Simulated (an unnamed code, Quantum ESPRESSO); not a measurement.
**MgSi3 (Fm-3m): faulty phonon inputs**

Aim: a sound run on MgSi3 (Fm-3m), then inputs with one fault each.

Method: DFT PBE, scalar-relativistic, plane waves, PseudoDojo norm-conserving pseudopotentials, in Quantum ESPRESSO 7.5.

The structure was built from a prototype and need not be the compound's stable phase.

## 1. Set-up

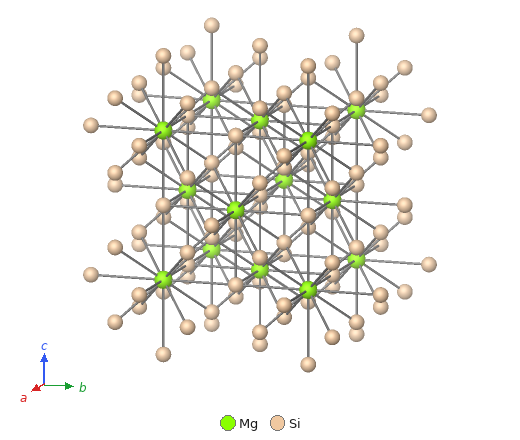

Start, viewed slightly off an axis; magnesium green, silicon light orange. This picture shows the conventional cell, with its axes. Some periodic images of atoms are drawn too.

## 2. Ground state

Perturbation theory inherits every error of the wavefunctions, so the threshold is set near the limit of the arithmetic. Occupations are smeared.

scf.in reads:

```
 &control
    calculation='scf',
    prefix='x',
    outdir='./tmp',
    pseudo_dir='./pseudo',
    tprnfor=.true.,
    tstress=.true.,
 /
 &system
    ibrav=0,
    nat=4,
    ntyp=2,
    ecutwfc=84.0,
    occupations='smearing',
    smearing='mv',
    degauss=0.02,
 /
 &electrons
    conv_thr=1.0d-12,
    mixing_beta=0.7,
    electron_maxstep=100,
 /
ATOMIC_SPECIES
 Mg     24.3050  Mg.upf
 Si     28.0850  Si.upf
CELL_PARAMETERS angstrom
    -3.199343505    0.000000000    3.199343505
     0.000000000    3.199343505    3.199343505
    -3.199343505    3.199343505    0.000000000
ATOMIC_POSITIONS crystal
 Mg     0.000000000   0.000000000   0.000000000
 Si     0.500000000   0.500000000   0.500000000
 Si     0.750000000   0.750000000   0.750000000
 Si     0.250000000   0.250000000   0.250000000
K_POINTS automatic
 8 8 8 0 0 0
```

Command:

```console
OMP_NUM_THREADS=1 mpirun -n 4 pw.x -nk 4 -in scf.in > scf.out
```

What it wrote:

```text
[banners, grids, parts of the stress and lines that vanish by symmetry left out]
Program PWSCF v.7.5
     Message from routine setup:
     using ibrav=0 with symmetry is DISCOURAGED, use correct ibrav instead
[...]
kinetic-energy cutoff     =      84.0000  Ry
     charge density cutoff     =     336.0000  Ry
     scf convergence threshold =      1.0E-12
[...]
Exchange-correlation= PBE
                           (   1   4   3   4   0   0   0)
[...]
48 Sym. Ops., with inversion, found
[...]
number of k points=    29  Marzari-Vanderbilt smearing, width (Ry)=  0.0200
[...]
End of self-consistent calculation
[...]
the Fermi energy is     9.0131 ev
!    total energy              =    -144.05701057 Ry
[...]
convergence has been achieved in  10 iterations
[...]
atom    1 type  1   force =     0.00000000    0.00000000    0.00000000
     atom    2 type  2   force =    -0.00000000    0.00000000   -0.00000000
     atom    3 type  2   force =     0.00000000    0.00000000    0.00000000
     atom    4 type  2   force =    -0.00000000   -0.00000000   -0.00000000
     Total force =     0.000000     Total SCF correction =     0.000000
[...]
total   stress  (Ry/bohr**3)                   (kbar)     P=       -0.07
[...]
XML data file, charge density, pseudopotentials, collected wavefunctions

   JOB DONE.
```

It took 17 s on 4 MPI ranks of Arm Neoverse V1, shared host; 68 s of CPU time.

Read from the output:

- volume per atom: 16.37 Å³
- pressure: -0.007000 GPa
- gap on the k-mesh: 0 eV

The cell stands at -0.0070 GPa, close enough for phonons.

## 3. Linear response at Γ

At q = 0 one unit cell holds all displacements; symmetry groups them into irreducible representations that are solved one by one. With smeared occupations no response to a homogeneous field can be asked.

ph.in reads:

```
phonons
 &inputph
    prefix='x',
    outdir='./tmp',
    fildyn='g.dyn',
    tr2_ph=1.0d-18,
    alpha_mix(1)=0.4,
    nmix_ph=8,
 /
0.000000000000 0.000000000000 0.000000000000
```

Command:

```console
OMP_NUM_THREADS=1 mpirun -n 4 ph.x -nk 4 -in ph.in > ph.out
```

What it wrote:

```text
[banners, grids, parts of the stress and lines that vanish by symmetry left out]
[banner, memory and clock lines left out]
Program PHONON v.7.5

     ./tmp/x.save/

     IMPORTANT: XC functional enforced from input :
     Exchange-correlation= PBE
                           (   1   4   3   4   0   0   0)
     Any further DFT definition will be discarded
     Please, verify this is what you really want

     G-vector sticks info

     Reading collected, re-writing distributed wavefunctions in ./tmp/

     Number and degeneracy of irreps per q-point
       N         xq(1)         xq(2)         xq(3)   N irreps
       1   0.000000000   0.000000000   0.000000000       4
        3   3   3   3

     Calculation of q =    0.0000000   0.0000000   0.0000000

Possibly too few bands at point    2  -0.08839   0.08839  -0.08839

     phonons

     bravais-lattice index     =            0
     lattice parameter (alat)  =       8.5502  a.u.
     unit-cell volume          =     441.9867 (a.u.)^3
     number of atoms/cell      =            4
     number of atomic types    =            2
     kinetic-energy cut-off    =      84.0000  Ry
     charge density cut-off    =     336.0000  Ry
     convergence threshold     =      1.0E-18
     beta                      =       0.4000
     number of iterations used =            8
     Exchange-correlation= PBE
                           (   1   4   3   4   0   0   0)

     celldm(1)=    8.55017  celldm(2)=    0.00000  celldm(3)=    0.00000
     celldm(4)=    0.00000  celldm(5)=    0.00000  celldm(6)=    0.00000

     crystal axes: (cart. coord. in units of alat)
               a(1) = ( -0.7071  0.0000  0.7071 )
               a(2) = (  0.0000  0.7071  0.7071 )
               a(3) = ( -0.7071  0.7071  0.0000 )

     reciprocal axes: (cart. coord. in units 2 pi/alat)
               b(1) = ( -0.7071 -0.7071  0.7071 )
               b(2) = (  0.7071  0.7071  0.7071 )
               b(3) = ( -0.7071  0.7071 -0.7071 )

     Atoms inside the unit cell:

     Cartesian axes

     site n.  atom      mass           positions (alat units)
        1  Mg     24.3050   tau(    1) = (    0.00000    0.00000    0.00000  )
        2  Si     28.0850   tau(    2) = (   -0.70711    0.70711    0.70711  )
        3  Si     28.0850   tau(    3) = (   -1.06066    1.06066    1.06066  )
        4  Si     28.0850   tau(    4) = (   -0.35355    0.35355    0.35355  )

     Computing dynamical matrix for
                    q = (   0.0000000   0.0000000   0.0000000 )

     49 Sym.Ops. (with q -> -q+G )

     G cutoff =  622.1986  (  45863 G-vectors)     FFT grid: ( 50, 50, 50)

     number of k points=    29  Marzari-Vanderbilt smearing, width (Ry)=  0.0200
                       cart. coord. in units 2pi/alat
        k(    1) = (   0.0000000   0.0000000   0.0000000), wk =   0.0039062
        k(    2) = (  -0.0883883   0.0883883  -0.0883883), wk =   0.0312500
        k(    3) = (  -0.1767767   0.1767767  -0.1767767), wk =   0.0312500
        [... further k-points left out ...]

     PseudoPot. # 1 for Mg read from file:
     ./pseudo/Mg.upf
     Pseudo is Norm-conserving, Zval = 10.0
     Using radial grid of 1510 points,  4 beta functions with:
                l(1) =   0
                l(2) =   0
                l(3) =   1
                l(4) =   1

     PseudoPot. # 2 for Si read from file:
     ./pseudo/Si.upf
     Pseudo is Norm-conserving + core correction, Zval =  4.0
     Using radial grid of 1510 points,  6 beta functions with:
                l(1) =   0
                l(2) =   0
                l(3) =   1
                l(4) =   1
                l(5) =   2
                l(6) =   2

     Mode symmetry, O_h (m-3m)  point group:

     Atomic displacements:
     There are    4 irreducible representations

     Representation     1      3 modes -  To be done

     Representation     2      3 modes -  To be done

     Representation     3      3 modes -  To be done

     Representation     4      3 modes -  To be done

     Alpha used in Ewald sum =   2.8000

     Representation #   1 modes #   1   2   3

     Self-consistent Calculation
      iter #   1   av.it.:   6.1
      thresh= 1.000E-02 alpha_mix =  0.400 |ddv_scf|^2 =  3.685E-08
      iter #   2   av.it.:  14.9
      thresh= 1.920E-05 alpha_mix =  0.400 |ddv_scf|^2 =  5.711E-10
      iter #   3   av.it.:  15.4
      thresh= 2.390E-06 alpha_mix =  0.400 |ddv_scf|^2 =  7.456E-11
      iter #   4   av.it.:  16.2
      thresh= 8.635E-07 alpha_mix =  0.400 |ddv_scf|^2 =  2.282E-13
      iter #   5   av.it.:  16.2
      thresh= 4.777E-08 alpha_mix =  0.400 |ddv_scf|^2 =  1.868E-14
      iter #   6   av.it.:  16.3
      thresh= 1.367E-08 alpha_mix =  0.400 |ddv_scf|^2 =  9.385E-16
      iter #   7   av.it.:  16.5
      thresh= 3.063E-09 alpha_mix =  0.400 |ddv_scf|^2 =  5.700E-18
      iter #   8   av.it.:  16.2
      thresh= 2.387E-10 alpha_mix =  0.400 |ddv_scf|^2 =  6.896E-19

     End of self-consistent calculation

     Convergence has been achieved

     Representation #   2 modes #   4   5   6

     Self-consistent Calculation
      iter #   1   av.it.:   5.6
      thresh= 1.000E-02 alpha_mix =  0.400 |ddv_scf|^2 =  5.927E-09
      iter #   2   av.it.:  15.6
      thresh= 7.698E-06 alpha_mix =  0.400 |ddv_scf|^2 =  5.524E-10
      iter #   3   av.it.:  16.2
      thresh= 2.350E-06 alpha_mix =  0.400 |ddv_scf|^2 =  3.261E-11
      iter #   4   av.it.:  15.9
      thresh= 5.711E-07 alpha_mix =  0.400 |ddv_scf|^2 =  2.163E-12
      iter #   5   av.it.:  16.0
      thresh= 1.471E-07 alpha_mix =  0.400 |ddv_scf|^2 =  5.412E-14
      iter #   6   av.it.:  17.0
      thresh= 2.326E-08 alpha_mix =  0.400 |ddv_scf|^2 =  2.099E-15
[...]
End of self-consistent calculation

     Convergence has been achieved

     Representation #   3 modes #   7   8   9

     Self-consistent Calculation
[...]
End of self-consistent calculation

     Convergence has been achieved

     Representation #   4 modes #  10  11  12

     Self-consistent Calculation
[...]
iter #   4   av.it.:  16.8
      thresh= 7.737E-06 alpha_mix =  0.400 |ddv_scf|^2 =  1.688E-10
      iter #   5   av.it.:  16.4
      thresh= 1.299E-06 alpha_mix =  0.400 |ddv_scf|^2 =  1.744E-11
      iter #   6   av.it.:  16.0
      thresh= 4.177E-07 alpha_mix =  0.400 |ddv_scf|^2 =  2.668E-13
      iter #   7   av.it.:  16.3
      thresh= 5.166E-08 alpha_mix =  0.400 |ddv_scf|^2 =  4.186E-14
      iter #   8   av.it.:  16.9
      thresh= 2.046E-08 alpha_mix =  0.400 |ddv_scf|^2 =  1.682E-16
      iter #   9   av.it.:  16.7
      thresh= 1.297E-09 alpha_mix =  0.400 |ddv_scf|^2 =  1.696E-18
      iter #  10   av.it.:  16.2
      thresh= 1.302E-10 alpha_mix =  0.400 |ddv_scf|^2 =  1.616E-19

     End of self-consistent calculation

     Convergence has been achieved

     Number of q in the star =    1
     List of q in the star:
          1   0.000000000   0.000000000   0.000000000

     Diagonalizing the dynamical matrix

     q = (    0.000000000   0.000000000   0.000000000 )

 **************************************************************************
     freq (    1) =       1.149350 [THz] =      38.338190 [cm-1]
     freq (    2) =       1.149350 [THz] =      38.338190 [cm-1]
     freq (    3) =       1.149350 [THz] =      38.338190 [cm-1]
     freq (    4) =       2.919230 [THz] =      97.375026 [cm-1]
     freq (    5) =       2.919230 [THz] =      97.375026 [cm-1]
     freq (    6) =       2.919230 [THz] =      97.375026 [cm-1]
     freq (    7) =       4.037101 [THz] =     134.663184 [cm-1]
     freq (    8) =       4.037101 [THz] =     134.663184 [cm-1]
     freq (    9) =       4.037101 [THz] =     134.663184 [cm-1]
     freq (   10) =       8.204660 [THz] =     273.677991 [cm-1]
     freq (   11) =       8.204660 [THz] =     273.677991 [cm-1]
     freq (   12) =       8.204660 [THz] =     273.677991 [cm-1]
 **************************************************************************

     Mode symmetry, O_h (m-3m)  point group:

     freq (   1-   3) =         38.3  [cm-1]   --> T_1u G_15  G_4- I
     freq (   4-   6) =         97.4  [cm-1]   --> T_2g G_25' G_5+ R
     freq (   7-   9) =        134.7  [cm-1]   --> T_1u G_15  G_4- I
     freq (  10-  12) =        273.7  [cm-1]   --> T_1u G_15  G_4- I
```

Run time: 10 min. Hardware: 4 MPI ranks; 41 min of CPU time.

Read from the output:

| Property | Result |
| --- | --- |
| largest acoustic frequency at the zone centre before the sum rule | 38.34 cm⁻¹ |
| highest optical zone-centre mode (no LO-TO term) | 273.7 cm⁻¹ |
| lowest optical zone-centre mode | 97.38 cm⁻¹ |

The acoustic modes at Γ come out as far as 38.3 cm⁻¹ from zero, where they should vanish, a sizeable error of basis and grid.

## 4. Ground state: Gamma-only wave functions

scf.in, as its differences from that of step 2:

```diff
@@ -18,5 +18,5 @@
  &electrons
-    conv_thr=1.0d-12,
+    conv_thr=1.0d-10,
     mixing_beta=0.7,
-    electron_maxstep=100,
+    electron_maxstep=60,
  /
@@ -34,3 +34,2 @@
  Si     0.250000000   0.250000000   0.250000000
-K_POINTS automatic
- 8 8 8 0 0 0
+K_POINTS gamma
```

Command:

```console
OMP_NUM_THREADS=1 mpirun -n 4 pw.x -nk 1 -in scf.in > scf.out
```

What it wrote:

```text
[banners, grids, parts of the stress and lines that vanish by symmetry left out]
[banner, memory and clock lines left out]
Program PWSCF v.7.5

[...]
kinetic-energy cutoff     =      84.0000  Ry
     charge density cutoff     =     336.0000  Ry
     scf convergence threshold =      1.0E-10
[...]
Exchange-correlation= PBE
                           (   1   4   3   4   0   0   0)
[...]
48 Sym. Ops., with inversion, found
[...]
number of k points=     1  Marzari-Vanderbilt smearing, width (Ry)=  0.0200
[...]
End of self-consistent calculation
[...]
the Fermi energy is     7.3527 ev
!    total energy              =    -142.89601944 Ry
[...]
convergence has been achieved in  19 iterations
[...]
atom    1 type  1   force =    -0.00000000    0.00000000    0.00000000
     atom    2 type  2   force =     0.00000000    0.00000000    0.00000000
     atom    3 type  2   force =     0.00000000   -0.00000000    0.00000000
     atom    4 type  2   force =    -0.00000000    0.00000000   -0.00000000
     Total force =     0.000000     Total SCF correction =     0.000005
[...]
total   stress  (Ry/bohr**3)                   (kbar)     P=      457.96
[...]
XML data file, charge density, pseudopotentials, collected wavefunctions
```

Elapsed: 1.4 s, on 4 MPI ranks; 5.3 s of CPU time.

The program raised no error, yet the settings are not those of a careful run.

The fault: Gamma-only wave functions; the pressure is 45.80 GPa against -0.007000 GPa in the sound run.

ph.x needs complex wavefunctions on a k mesh.

## 5. Linear response at Γ: Gamma-only wave functions

The response is run on the faulty ground state of the step before.

It starts from a fresh copy of the ground state of step 4.

ph.in, as its differences from that of step 3:

```diff
@@ -4,3 +4,3 @@
     outdir='./tmp',
-    fildyn='g.dyn',
+    fildyn='b.dyn',
     tr2_ph=1.0d-18,
@@ -8,2 +8,3 @@
     nmix_ph=8,
+    niter_ph=50,
  /
```

Command:

```console
OMP_NUM_THREADS=1 mpirun -n 4 ph.x -nk 1 -in ph.in > ph.out
```

What it wrote:

```text
[banner, memory and clock lines left out]
Program PHONON v.7.5

     ./tmp/x.save/

     IMPORTANT: XC functional enforced from input :
     Exchange-correlation= PBE
                           (   1   4   3   4   0   0   0)
     Any further DFT definition will be discarded
     Please, verify this is what you really want

     Reading collected, re-writing distributed wavefunctions in ./tmp/

 %%%%%%%%%%%%%%%%%%%%%%%%%%%%%%%%%%%%%%%%%%%%%%%%%%%%%%%%%%%%%%%%%%%%%%%%%%%%%%
     Error in routine phq_readin (1):
     cannot start from pw.x data file using Gamma-point tricks
 %%%%%%%%%%%%%%%%%%%%%%%%%%%%%%%%%%%%%%%%%%%%%%%%%%%%%%%%%%%%%%%%%%%%%%%%%%%%%%

     stopping ...
```

Wall time 0.62 s (4 MPI ranks).

The program refused the input: “Error in routine phq_readin (1): cannot start from pw.x data file using Gamma-point tricks”.

The fault: Gamma-only wave functions.

ph.x needs complex wavefunctions on a k mesh.

## 6. Zone-centre response: a field response of a metal

A fault is put into the input on purpose.

It starts from a fresh copy of the ground state of step 2.

ph.in, as its differences from that of step 5:

```diff
@@ -6,5 +6,5 @@
     tr2_ph=1.0d-18,
+    epsil=.true.,
     alpha_mix(1)=0.4,
     nmix_ph=8,
-    niter_ph=50,
  /
```

Command:

```console
OMP_NUM_THREADS=1 mpirun -n 4 ph.x -nk 4 -in ph.in > ph.out
```

What it wrote:

```text
[banner, memory and clock lines left out]
Program PHONON v.7.5

     ./tmp/x.save/

     IMPORTANT: XC functional enforced from input :
     Exchange-correlation= PBE
                           (   1   4   3   4   0   0   0)
     Any further DFT definition will be discarded
     Please, verify this is what you really want

     G-vector sticks info

     Reading collected, re-writing distributed wavefunctions in ./tmp/

 %%%%%%%%%%%%%%%%%%%%%%%%%%%%%%%%%%%%%%%%%%%%%%%%%%%%%%%%%%%%%%%%%%%%%%%%%%%%%%
     Error in routine phq_readin (1):
     no elec. field with metals
 %%%%%%%%%%%%%%%%%%%%%%%%%%%%%%%%%%%%%%%%%%%%%%%%%%%%%%%%%%%%%%%%%%%%%%%%%%%%%%

     stopping ...
```

Run time: 0.81 s. Hardware: 4 MPI ranks.

The program refused the input: “Error in routine phq_readin (1): no elec. field with metals”.

The fault: a field response of a metal.

A metal screens a static field, so ε∞ and Born charges aren't defined; the key has to go.

## 7. Results

| Item | Value |
| --- | --- |
| Gamma-only wave functions (pw.x) | ran to the end; the pressure is 45.80 GPa against -0.007000 GPa in the sound run |
| Gamma-only wave functions (ph.x) | refused: Error in routine phq_readin (1): cannot start from pw.x data file using Gamma-point tricks |
| A field response of a metal (ph.x) | refused: Error in routine phq_readin (1): no elec. field with metals |

In words: An error message ends the chain for Gamma-only wave functions and a field response of a metal.

[Host names and launcher messages were left out of these logs when they were recorded.]

[Logs are printed without paths, hosts, clocks, repeated set-up lines and the standing remarks that a program may print on its own settings, such as how far it seeks lower states.]

[Hosts, paths, dates, database ids (printed as entryN), source tags and the programs' standing remarks are cut or masked in the printed files.]
